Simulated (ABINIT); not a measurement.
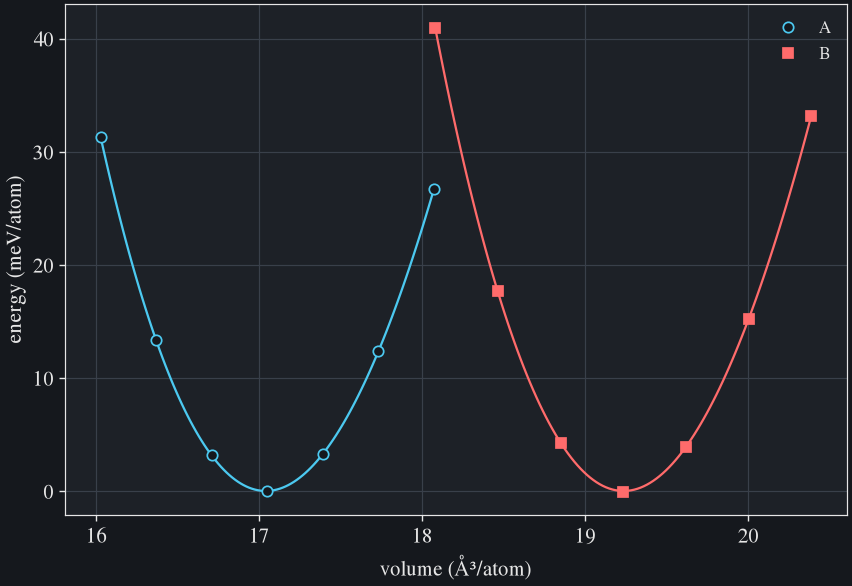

The figure compares two calculations of the energy against volume, each curve from its own zero. The first is for NbW, space group Fm-3m (No. 225) (cell built by us, not taken from a database).

The cell holds 2 atoms.

Calculation (ABINIT 10.8.3): plane-wave DFT, no spin polarisation; energies at scaled volumes of the given cell, shape and fractions fixed, counted from the fit's minimum, third-order Birch-Murnaghan fit. Level: PBE.

| setting | value |
| --- | --- |
| k mesh | 9×9×9 |
| occupations | Fermi–Dirac |
| smearing width | 0.05 eV |
| potentials | JTH PAW PBE v2.0 |
| wave cutoff | 435.4 eV |
| program settings | ecut fine grid 870.764 eV |

In the second, W is replaced by Si on all its sites, which gives NbSi in the same structure.

Which of A and B is the second calculation, and what did the change do?

A. The equilibrium volume falls from 19.24 to 17.04 Å³/atom (−11 %) and the bulk modulus falls from 170 to 151 GPa (−11 %).

For both, limits of the calculation: pressures at fixed basis lie under the slope of the energies.

V0 and the bulk modulus come from third-order Birch–Murnaghan fits.

Timing: of two timed runs behind this (PBE equation of state; inputs of 2 atoms), the shorter took 96 s of wall time and the longer 2.3 min, on one thread of Arm Neoverse V1. Launch command: `abinit run.abi > log 2>&1`. The hosts were shared with other jobs.
